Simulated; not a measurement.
Input of the run:

```
crystal:
  lattice:
    - [3.988319, 0.0, 0.0]
    - [-0.298333, 9.034424, 0.0]
    - [0.0, 0.0, 13.511811]
  atoms:
    - { symbol: Tb, position: [0.884703, 0.999989, 0.202574] }
    - { symbol: O, position: [0.040942, 0.845832, 0.066154] }
    - { symbol: O, position: [0.397425, 0.821849, 0.210645] }
    - { symbol: O, position: [0.058451, 0.149325, 0.064815] }
    - { symbol: O, position: [0.462881, 0.162076, 0.214532] }
    - { symbol: Br, position: [0.934938, 0.468858, 0.19712] }
    - { symbol: Bi, position: [0.448664, 0.748668, 0.051323] }
    - { symbol: Bi, position: [0.486265, 0.283759, 0.066156] }
kpoints:
  mp_grid: { grid: [5, 2, 1], shift: [0.5, 0.0, 0.0] }
magnetization:
  spin_polarized: false
scf:
  occupations: { method: fermi_dirac }
  lower_state_search: "off"
  max_iter: 200
hamiltonian:
  pseudopotentials: { kind: paw }
  xc: r2scan
basis:
  ecutwfc: 500
  fft_grid_basis: typed
output:
  forces: true
  stress: true
  eigenvalues: true
  populations: true
  elf: true
  write_potential: true
  volumetric_format: npy
  dos:
    e_range: [-12, 8]
    de: 0.05
    projected: { site_lists: { Bi: [Bi], Br: [Br], O: [O], Tb: [Tb] } }
    method: { smearing: { sigma: 0.1, scheme: gaussian } }
checkpoint:
  read: saved_state
```

Predict the main features of the density of states.

There is a gap; over the k points computed it is 1.28 eV. By projected weight, the top eV of the valence band is O 2p (50 %), Tb 4f (30 %) and Br 4p (15 %); the bottom eV of the conduction band is Tb 4f (70 %) and Bi 6p (15 %). Over the range shown, the centre of the Tb 4f weight lies 0.0 eV above the valence-band top, and about 60 % of the shell is filled. The tallest peak in the window is at −1.0 eV; by projected weight it is Tb 4f (60 %), O 2p (25 %) and Br 4p (15 %).

The open f shell carries no moment in this run, so this isn't likely the ground state. This magnetic state lies 733 meV an atom above the lowest one found. The atoms aren't at rest in this cell (largest force 5.6 eV/Å), so the relaxed material can differ. Spin-orbit coupling is left out, which matters for Bi and Tb.

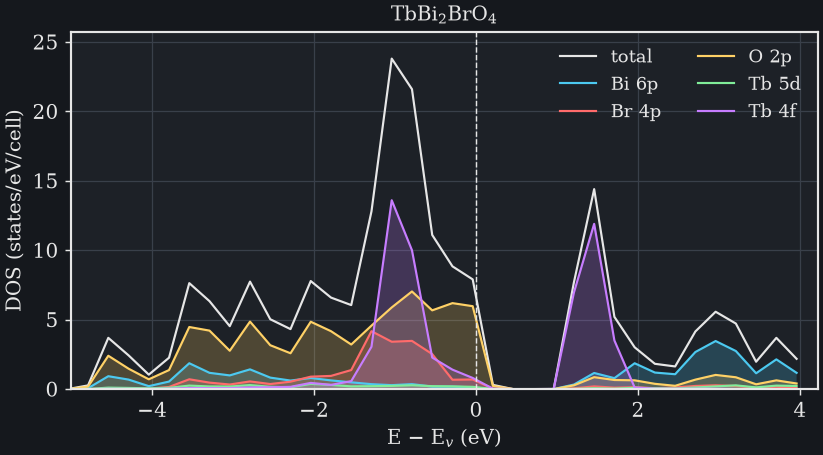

Density of states. Energies are counted from the top of the valence band. The partial curves are projected on Löwdin-orthogonalised atomic shells.

Time and hardware: the run behind this (8 atoms in its input) needed 2.4 min on one thread (processor not recorded). The program was a development build.
